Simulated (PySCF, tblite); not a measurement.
# C6H14GaNO: geometry, infrared bands and NMR shifts

What infrared bands and NMR shifts should C6H14GaNO (`C=CC[C@H](O)[C](=C)[GaH2-][NH3+]`) show?

The runs use tblite 0.8.0 and PySCF 2.14.0, with density-fitted response routines of our own; the level of theory stands in each step. All values are computed, except where a source is named. Atoms are numbered from 0 throughout.

### 1 Starting geometry

23 atoms, charge 0, multiplicity 1; geometry from: force field or distance geometry start.

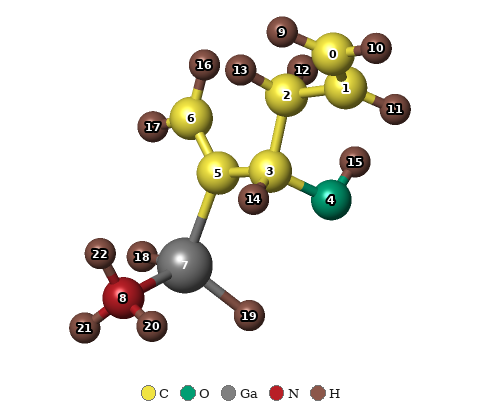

As it starts; carbon yellow, oxygen teal, gallium grey, nitrogen red, hydrogen brown, atoms numbered.

### 2 Geometry optimisation with GFN2-xTB

What the job is given:

```
{"job": {"kind": "relax", "xc": "GFN2-xTB", "basis": "xTB"}, "charge": 0, "multiplicity": 1}
C     -3.666400     0.778600    -0.281300
C     -2.823900    -0.213100    -0.456100
C     -1.597600    -0.256200     0.421000
C     -0.333700    -0.192600    -0.412600
O     -0.360900    -1.335100    -1.240600
C      0.795100    -0.401200     0.514500
C      0.696800    -0.586600     1.818500
Ga     2.625500    -0.381800    -0.248600
N      3.040100     1.437000    -0.619600
H     -3.505500     1.557800     0.471100
H     -4.559200     0.801700    -0.912900
H     -2.950100    -1.014700    -1.170700
H     -1.621300    -1.203200     0.990400
H     -1.651100     0.648300     1.070100
H     -0.242300     0.737700    -1.003800
H     -0.874300    -2.012400    -0.750900
H     -0.236800    -0.615800     2.369300
H      1.612600    -0.732100     2.397800
H      3.652500    -0.932800     0.847600
H      2.682500    -1.323000    -1.533600
H      2.746200     1.648100    -1.589100
H      4.048400     1.605200    -0.492600
H      2.518500     2.013300     0.095200
```

On the command line:

```sh
$ OMP_NUM_THREADS=1 python probes_run.py task.json out
```

The driver reads the jobs from task.json and runs them one after another.

Output:

```text
step      E/eV     max force
  0    -762.99501    3.107
  1    -763.31805    2.220
  2    -763.53005    1.075
  3    -763.63370    0.947
  4    -763.71709    0.762
  5    -763.78156    0.557
  6    -763.82362    0.599
  7    -763.86308    0.417
  8    -763.88886    0.411
  9    -763.90759    0.371
 10    -763.93032    0.490
 11    -763.95349    0.468
 12    -763.97539    0.386
 13    -763.99141    0.407
 14    -764.00247    0.301
 15    -764.01190    0.220
 16    -764.02008    0.194
 17    -764.02686    0.224
 18    -764.03203    0.178
 19    -764.03553    0.134
 20    -764.03890    0.178
 21    -764.04360    0.216
 22    -764.04980    0.218
 23    -764.05637    0.205
 24    -764.06197    0.207
 25    -764.06645    0.140
 26    -764.07022    0.158
 27    -764.07395    0.166
 28    -764.07734    0.181
 29    -764.08064    0.203
 30    -764.08473    0.199
 31    -764.09310    0.249
 32    -764.09851    0.199
 33    -764.10381    0.152
 34    -764.10727    0.130
 35    -764.11124    0.157
 36    -764.11530    0.151
 37    -764.11878    0.122
 38    -764.12133    0.094
 39    -764.12373    0.123
 40    -764.12668    0.140
 41    -764.13011    0.134
 42    -764.13334    0.146
 43    -764.13617    0.109
 44    -764.13910    0.137
 45    -764.14227    0.143
 46    -764.14555    0.174
 47    -764.14818    0.125
 48    -764.15040    0.153
 49    -764.15289    0.159
 50    -764.15538    0.140
 51    -764.15723    0.126
 52    -764.15865    0.086
 53    -764.16013    0.098
 54    -764.16171    0.099
 55    -764.16311    0.108
 56    -764.16439    0.083
 57    -764.16582    0.082
 58    -764.16781    0.098
 59    -764.17031    0.106
 60    -764.17304    0.238
 61    -764.17561    0.154
 62    -764.18011    0.159
 63    -764.18756    0.202
 64    -764.19478    0.163
 65    -764.19715    0.321
 66    -764.20468    0.241
 67    -764.21094    0.285
 68    -764.22436    0.353
 69    -764.23466    0.238
 70    -764.24584    0.240
 71    -764.24809    0.455
 72    -764.26098    0.272
 73    -764.26792    0.218
 74    -764.28481    0.283
 75    -764.29501    0.379
 76    -764.31128    0.405
 77    -764.31719    0.390
 78    -764.32660    0.220
 79    -764.33420    0.356
 80    -764.34744    0.622
 81    -764.35921    0.385
 82    -764.36887    0.166
 83    -764.37307    0.146
 84    -764.37865    0.269
 85    -764.38469    0.281
 86    -764.39073    0.216
 87    -764.39568    0.198
 88    -764.39972    0.159
 89    -764.40274    0.139
 90    -764.40529    0.122
 91    -764.40709    0.126
 92    -764.40960    0.144
 93    -764.41163    0.119
 94    -764.41298    0.065
 95    -764.41376    0.054
 96    -764.41438    0.050
 97    -764.41498    0.052
 98    -764.41552    0.045
 99    -764.41599    0.043
100    -764.41643    0.045
101    -764.41684    0.043
102    -764.41720    0.044
103    -764.41755    0.042
104    -764.41794    0.037
105    -764.41842    0.045
106    -764.41896    0.051
107    -764.41953    0.060
108    -764.42011    0.062
109    -764.42073    0.054
110    -764.42133    0.071
111    -764.42192    0.053
112    -764.42236    0.049
113    -764.42286    0.042
114    -764.42346    0.071
115    -764.42421    0.077
116    -764.42495    0.104
117    -764.42574    0.099
118    -764.42658    0.127
119    -764.42818    0.105
120    -764.43050    0.144
121    -764.43316    0.113
122    -764.43273    0.555
123    -764.43663    0.163
124    -764.43855    0.082
125    -764.44068    0.213
126    -764.44273    0.262
127    -764.44536    0.134
128    -764.44767    0.177
129    -764.45019    0.147
130    -764.45100    0.401
131    -764.45480    0.124
132    -764.45707    0.100
133    -764.46154    0.179
134    -764.46331    0.099
135    -764.46532    0.072
136    -764.46666    0.079
137    -764.46739    0.080
138    -764.46801    0.059
139    -764.46859    0.045
140    -764.46929    0.072
141    -764.46986    0.079
142    -764.47062    0.062
143    -764.47112    0.052
144    -764.47159    0.057
145    -764.47217    0.065
146    -764.47297    0.061
147    -764.47377    0.048
148    -764.47427    0.038
149    -764.47461    0.050
150    -764.47491    0.047
151    -764.47524    0.042
152    -764.47561    0.031
153    -764.47607    0.054
154    -764.47668    0.070
155    -764.47754    0.075
156    -764.47866    0.084
157    -764.48000    0.086
158    -764.48145    0.071
159    -764.48294    0.081
160    -764.48439    0.079
161    -764.48575    0.093
162    -764.48701    0.115
163    -764.48834    0.125
164    -764.48966    0.102
165    -764.49079    0.069
166    -764.49154    0.057
167    -764.49214    0.050
168    -764.49263    0.054
169    -764.49305    0.060
170    -764.49342    0.078
171    -764.49378    0.067
172    -764.49413    0.063
173    -764.49445    0.049
174    -764.49471    0.033
175    -764.49493    0.028
176    -764.49510    0.026
177    -764.49524    0.025
178    -764.49538    0.027
179    -764.49559    0.043
180    -764.49587    0.047
181    -764.49626    0.046
182    -764.49672    0.047
183    -764.49716    0.051
184    -764.49750    0.068
185    -764.49774    0.037
186    -764.49790    0.052
187    -764.49799    0.020
188    -764.49806    0.017
189    -764.49813    0.017
190    -764.49821    0.025
191    -764.49828    0.021
192    -764.49834    0.020
193    -764.49840    0.016
194    -764.49846    0.014
195    -764.49850    0.014
196    -764.49854    0.018
197    -764.49859    0.018
198    -764.49864    0.016
199    -764.49869    0.018
200    -764.49872    0.014
201    -764.49874    0.009
```

Hardware: 1 thread of Intel Xeon at 2.50GHz, shared host.

Relaxation path: (not every step is listed)

```tsv
step	energy from step 0 (eV)	largest force (eV/Å)
0	0.0000	3.1072
1	-0.3230	2.2201
2	-0.5350	1.0749
3	-0.6387	0.9469
4	-0.7221	0.7619
5	-0.7866	0.5571
6	-0.8286	0.5992
7	-0.8681	0.4173
8	-0.8939	0.4115
26	-1.0752	0.1579
44	-1.1441	0.1370
62	-1.1851	0.1591
80	-1.3524	0.6224
98	-1.4205	0.0451
116	-1.4299	0.1043
134	-1.4683	0.0985
152	-1.4806	0.0311
170	-1.4984	0.0775
188	-1.5031	0.0174
196	-1.5035	0.0182
197	-1.5036	0.0177
198	-1.5036	0.0164
199	-1.5037	0.0182
200	-1.5037	0.0140
201	-1.5037	0.0094
```

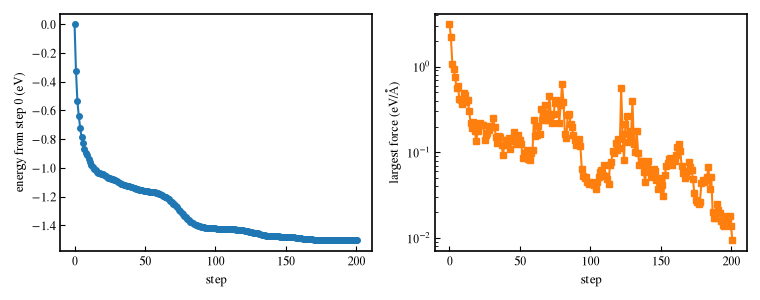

Energy and largest force along the relaxation.

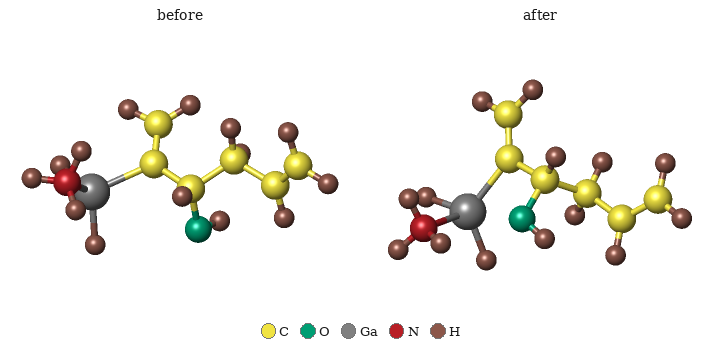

Before and after, at one scale.

Close pairs (by a distance rule), those that changed most:

```tsv
bond	before (Å)	after (Å)	change (Å)
Ga7–N8	1.902	2.151	+0.249
Ga7–H19	1.594	1.549	-0.045
N8–H22	1.056	1.018	-0.038
Ga7–H18	1.600	1.569	-0.031
C5–Ga7	1.983	2.012	+0.028
C3–C5	1.476	1.502	+0.026
C2–H13	1.115	1.091	-0.024
C2–C3	1.515	1.538	+0.023
```

The next job starts from the end point, and lists it.

### 3 Vibrational analysis with GFN2-xTB

What the job is given:

```
{"job": {"kind": "ir", "xc": "GFN2-xTB", "basis": "xTB"}, "charge": 0, "multiplicity": 1}
C     -3.716307     0.145788    -0.432557
C     -2.557053    -0.397251    -0.757195
C     -1.478018    -0.717858     0.228142
C     -0.422183     0.397965     0.300673
O      0.216930     0.590418    -0.961032
C      0.710048    -0.039233     1.185375
C      0.713003     0.144366     2.497955
Ga     2.065671    -0.829864    -0.073205
N      3.096842     0.736232    -1.127998
H     -3.969454     0.363360     0.592233
H     -4.463233     0.387642    -1.169899
H     -2.337002    -0.616410    -1.795918
H     -0.955155    -1.638322    -0.055850
H     -1.897390    -0.841824     1.227636
H     -0.900215     1.340534     0.613751
H     -0.457327     0.643027    -1.648176
H     -0.095151     0.628611     3.035391
H      1.543518    -0.203668     3.094672
H      3.380251    -1.294762     0.646653
H      1.675355    -1.756493    -1.251265
H      2.510788     1.203460    -1.815643
H      3.914945     0.352040    -1.596655
H      3.416388     1.429226    -0.454070
```

Output:

```text
mode    cm-1     km/mol
  1      38.6      3.13
  2      44.1      0.48
  3      51.0      9.77
  4      82.4      3.71
  5      86.7      0.52
  6     117.0      3.53
  7     139.9      1.52
  8     146.6     11.01
  9     236.5      4.57
 10     256.0      2.41
 11     291.4     39.31
 12     322.5      9.95
 13     344.7     30.59
 14     365.2     73.50
 15     408.2     33.65
 16     409.9     17.17
 17     446.3     51.92
 18     461.2     47.06
 19     528.6    187.35
 20     539.1    126.06
 21     565.6     18.57
 22     643.2    290.06
 23     661.1     10.93
 24     721.9      4.34
 25     780.6    436.72
 26     871.0      4.24
 27     897.5      0.33
 28     898.6     38.79
 29     932.6      1.94
 30     971.5      4.84
 31     995.4     21.28
 32    1030.7     18.73
 33    1061.5     20.57
 34    1107.3     57.82
 35    1129.5     15.70
 36    1181.8     29.42
 37    1201.9     13.31
 38    1204.6    266.24
 39    1243.2     35.22
 40    1287.1      9.18
 41    1295.0     11.24
 42    1316.6     35.76
 43    1407.6      0.09
 44    1411.0      3.69
 45    1457.8      1.66
 46    1480.4     31.79
 47    1487.4     34.16
 48    1626.1    300.17
 49    1684.2     54.95
 50    1706.0    530.78
 51    1711.2     25.64
 52    2831.2     98.37
 53    2929.5     34.91
 54    2992.9     13.64
 55    3005.1     99.62
 56    3033.5     48.85
 57    3067.1     37.63
 58    3099.1     21.27
 59    3123.5     51.41
 60    3358.2     38.79
 61    3373.1      8.74
 62    3386.5     10.53
 63    3514.9     17.66
```

Which atoms move in the most intense modes:

```tsv
cm⁻¹	km/mol	atoms
529	187.3	H18 24 %, C5 17 %, H19 17 %
539	126.1	H19 49 %, H22 12 %
643	290.1	H18 70 %, H19 13 %
781	436.7	H19 58 %, H18 40 %
1205	266.2	H21 28 %, H20 28 %, H22 28 %, N8 15 %
1626	300.2	H18 83 %
1706	530.8	H19 89 %
3005	99.6	H16 90 %
```

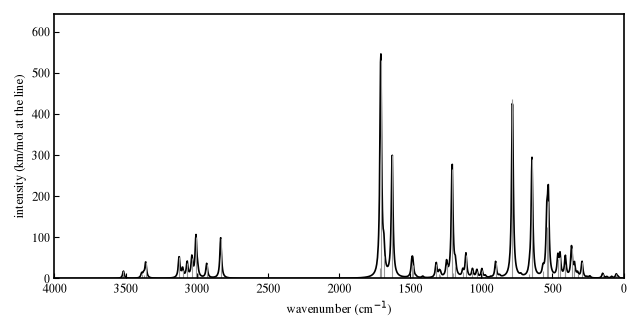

The infrared spectrum from these modes, unscaled. Lines are broadened to a width of 14 cm⁻¹ (Lorentzian).

### 4 Shielding tensors: PBE0/pcSseg-1

The job, as its differences from that of step 3:

```diff
@@ -1,2 +1,2 @@
-{"job": {"kind": "ir", "xc": "GFN2-xTB", "basis": "xTB"}, "charge": 0, "multiplicity": 1}
+{"job": {"kind": "nmr", "xc": "PBE0", "basis": "pcSseg-1"}, "charge": 0, "multiplicity": 1}
 C     -3.716307     0.145788    -0.432557
```

Level: GIAO PBE0/pcSseg-1 NMR shielding, non-relativistic, gas phase.

Output:

```text
coarse grid: 83408 points
cycle   1  E = -2290.7520748629  dE =  3.831e-01  |g| = 1.138e+00  |ddm| = 4.317e+00
cycle   2  E = -2290.6709252332  dE =  8.115e-02  |g| = 1.347e+00  |ddm| = 1.550e+00
cycle   3  E = -2290.9062703295  dE = -2.353e-01  |g| = 1.497e-01  |ddm| = 9.995e-01
cycle   4  E = -2290.9098164223  dE = -3.546e-03  |g| = 6.634e-02  |ddm| = 1.597e-01
cycle   5  E = -2290.9105871516  dE = -7.707e-04  |g| = 1.471e-02  |ddm| = 6.056e-02
cycle   6  E = -2290.9106289784  dE = -4.183e-05  |g| = 5.185e-03  |ddm| = 1.769e-02
cycle   7  E = -2290.9106354929  dE = -6.514e-06  |g| = 1.535e-03  |ddm| = 5.631e-03
final grid: 177952 points
cycle   8  E = -2290.9107368402  dE =  8.464e-07  |g| = 2.563e-03  |ddm| = 4.301e-03
cycle   9  E = -2290.9107334923  dE =  3.348e-06  |g| = 4.514e-03  |ddm| = 5.546e-03
cycle  10  E = -2290.9107383226  dE = -4.830e-06  |g| = 2.925e-04  |ddm| = 3.727e-03
cycle  11  E = -2290.9107383389  dE = -1.631e-08  |g| = 3.285e-05  |ddm| = 2.637e-04
cycle  12  E = -2290.9107383391  dE = -2.046e-10  |g| = 7.182e-06  |ddm| = 3.369e-05
converged SCF energy = -2290.9107383391

GIAO shielding tensors (ppm)
atom      isotropic    diamagn.    paramagn.     s11        s22        s33       span
  0 C       59.665     253.041    -193.376    -56.108     76.877    158.228    214.336
  1 C       43.364     258.332    -214.968    -83.957     50.192    163.856    247.813
  2 C      138.622     250.862    -112.240    113.624    144.596    157.646     44.022
  3 C       98.557     246.387    -147.830     86.567     95.846    113.258     26.691
  4 O      264.725     394.936    -130.211    212.866    267.146    314.163    101.297
  5 C        5.240     265.685    -260.444    -94.128    -21.416    131.265    225.393
  6 C       60.710     253.358    -192.648    -54.711     78.107    158.734    213.445
  7 Ga    1511.841    2636.677   -1124.836   1481.462   1498.280   1555.780     74.319
  8 N      231.489     317.449     -85.960    218.895    231.434    244.139     25.245
  9 H       26.101      31.532      -5.431     22.382     25.223     30.697      8.315
 10 H       26.084      28.157      -2.074     23.035     25.108     30.107      7.072
 11 H       25.361      32.402      -7.041     22.153     24.508     29.421      7.269
 12 H       28.912      32.472      -3.560     25.615     30.140     30.979      5.364
 13 H       29.777      34.234      -4.457     25.167     29.991     34.173      9.007
 14 H       27.515      34.855      -7.340     24.869     26.405     31.271      6.402
 15 H       29.940      36.595      -6.655     19.193     28.462     42.164     22.972
 16 H       25.557      32.539      -6.982     21.854     24.552     30.265      8.411
 17 H       25.876      30.746      -4.870     23.005     23.896     30.727      7.721
 18 H       27.358      29.451      -2.093     20.747     23.300     38.028     17.281
 19 H       26.905      30.103      -3.198     21.350     22.943     36.423     15.074
 20 H       29.501      31.766      -2.265     21.938     27.789     38.776     16.838
 21 H       29.792      27.740       2.052     23.388     25.309     40.680     17.291
 22 H       29.655      29.799      -0.144     23.565     26.475     38.925     15.360
```

It took 3.6 min on 1 thread of Intel Xeon at 2.50GHz, shared host; peak memory 1.2 GiB.

The references, computed at this level on geometries of the same kind, shield at (ppm): 1H TMS 31.72, 13C TMS 186.9, 15N NH3 267.7, 17O H2O 336.1. Their shielding less the atom's gives the shift. The references are single molecules in the gas phase, so shifts against H2O, NH3, PH3, H3PO4 or CFCl3 are not on the usual liquid scales and can be off by tens of ppm. Atoms listed in one row are averaged.

```tsv
atoms	environment	σ (ppm)	δ (ppm)
C5	fully substituted alkene carbon	5.2	181.7
C1	alkene CH	43.4	143.6
C0	terminal =CH2 carbon	59.7	127.3
C6	terminal =CH2 carbon	60.7	126.2
C3	allylic sp3 CH bonded to O	98.6	88.4
C2	allylic sp3 CH2	138.6	48.3
H11	hydrogen on an alkene CH	25.36	6.36
H16	hydrogen on a terminal =CH2 carbon	25.56	6.16
H17	hydrogen on a terminal =CH2 carbon	25.88	5.84
H10	hydrogen on a terminal =CH2 carbon	26.08	5.63
H9	hydrogen on a terminal =CH2 carbon	26.10	5.62
H19	hydrogen on a Ga bonded to C, N	26.91	4.81
H18	hydrogen on a Ga bonded to C, N	27.36	4.36
H14	hydrogen on an allylic sp3 CH bonded to O	27.51	4.20
H12	hydrogen on an allylic sp3 CH2	28.91	2.81
H20, H21, H22	hydrogen on a donor nitrogen of a Lewis adduct	29.65	2.07
H13	hydrogen on an allylic sp3 CH2	29.78	1.94
H15	hydrogen on an alcohol oxygen	29.94	1.78
O4	alcohol oxygen	264.7	71.4
Ga7	Ga bonded to C, N, 2 H	1512	–
N8	donor nitrogen of a Lewis adduct	231.5	36.2
```

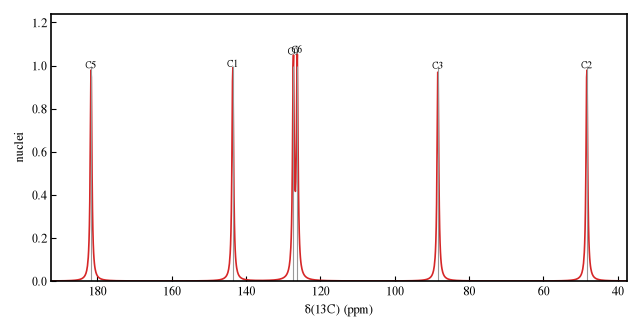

13C lines at the computed shifts, without couplings. Lines are broadened to a width of 0.53 ppm (Lorentzian).

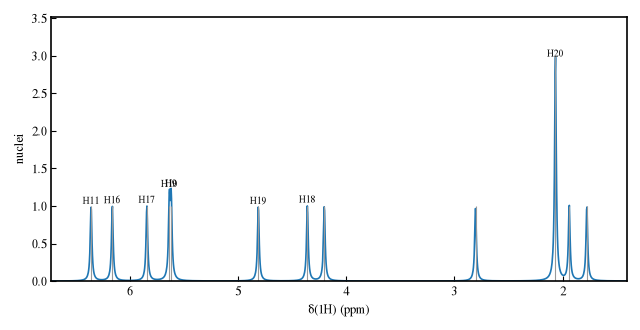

1H lines at the computed shifts, without couplings. Lines are broadened to a width of 0.02 ppm (Lorentzian).

Charges from the same density, by scheme (e):

```tsv
atoms	Mulliken	IAO	Hirshfeld	ESP fit
C0	-0.13	-0.32	-0.10	-0.52
C1	-0.29	-0.14	-0.04	-0.06
C2	-0.11	-0.27	-0.08	-0.22
C3	0.11	0.09	0.03	0.08
O4	-0.47	-0.53	-0.19	-0.51
C5	-0.63	-0.25	-0.13	-0.09
C6	-0.10	-0.32	-0.12	-0.51
Ga7	0.63	0.36	0.25	0.56
N8	-0.48	-0.58	-0.17	-0.54
```

Mulliken charges:

C0 -0.13; C1 -0.29; C2 -0.11; C3 0.11; O4 -0.47; C5 -0.63; C6 -0.10; Ga7 0.63; N8 -0.48; H9 0.11; H10 0.12; H11 0.11; H12 0.15; H13 0.13; H14 0.11; H15 0.23; H16 0.09; H17 0.11; H18 -0.17; H19 -0.16; H20 0.22; H21 0.22; H22 0.22

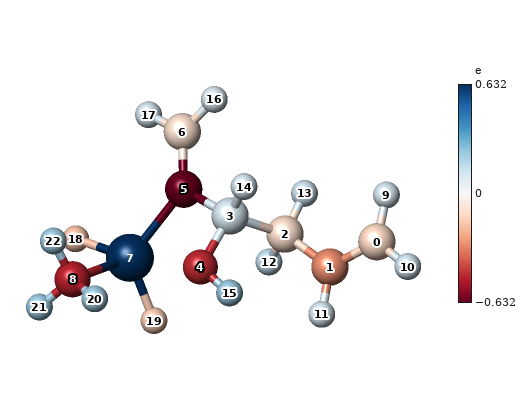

Mulliken charges, as colours on the atoms.

Mayer bond orders: C0–C1 1.98, C1–C2 1.04, C2–C3 0.97, C3–O4 0.88, C3–C5 0.97, C5–C6 2.03, C5–Ga7 0.64, Ga7–N8 0.31.

Orbitals, density, ELF and potential are computed afterwards from the orbital file.

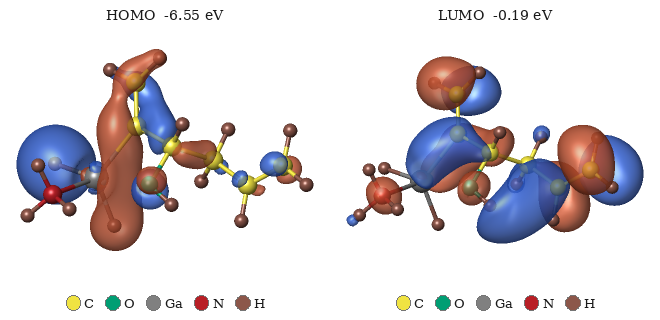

Frontier orbitals at PBE0/pcSseg-1; each surface holds 70 % of the orbital's density, blue and red mark the sign.

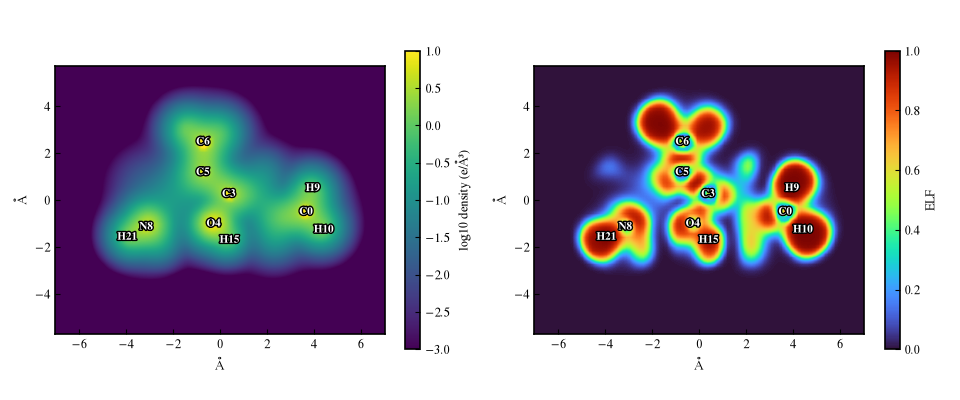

Density (left) and ELF (right) in a plane through or near 10 of the atoms.

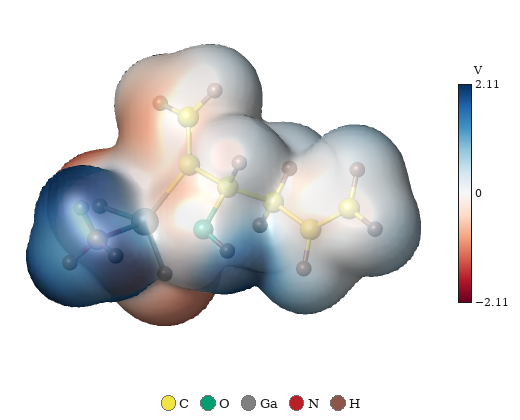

Electrostatic potential on the surface of density 0.002 e/bohr³; red is low, blue high. It runs from -1.45 to 2.11 V.

### 5 Summary of results

| quantity | value |
| --- | --- |
| strongest single infrared mode (GFN2-xTB) | 1706 cm⁻¹, 531 km/mol |
| zero-point energy (GFN2-xTB) | 112.9 kcal/mol |
| 13C shifts against TMS (PBE0/pcSseg-1) | 181.7, 143.6, 127.3, 126.2, 88.4, 48.3 ppm |
| 1H shifts against TMS (PBE0/pcSseg-1, means over atoms taken as alike) | 6.36, 6.16, 5.84, 5.63, 5.62, 4.81, 4.36, 4.20, 2.81, 2.07, 1.94, 1.78 ppm |
| 17O shifts against H2O (PBE0/pcSseg-1) | 71.4 ppm |
| 15N shifts against NH3 (PBE0/pcSseg-1) | 36.2 ppm |
| shieldings of Ga (PBE0/pcSseg-1) | Ga7 1511.8 ppm |
| surface potential, least and greatest | -1.45 V and 2.11 V |

Over 201 steps the energy fell by 1.504 eV; of the close pairs, Ga7–N8 changed most, 1.902 to 2.151 Å. All 63 modes are real, so the xTB geometry is a minimum. The strongest single mode, at 1706 cm⁻¹, moves mainly H19. GFN2-xTB is a fitted tight-binding method: band positions and strengths are rough. Its intensities can rank the bands wrongly. H11 (hydrogen on an alkene CH) lies farthest downfield among hydrogen, at 6.36 ppm; attached to an sp2 carbon and in the plane of the double bond. At PBE0/pcSseg-1: The largest span, 248 ppm, is at C1, where the paramagnetic term is -215 ppm. Spin-orbit coupling is left out, which matters for shieldings and couplings at and beside the heavy atoms.
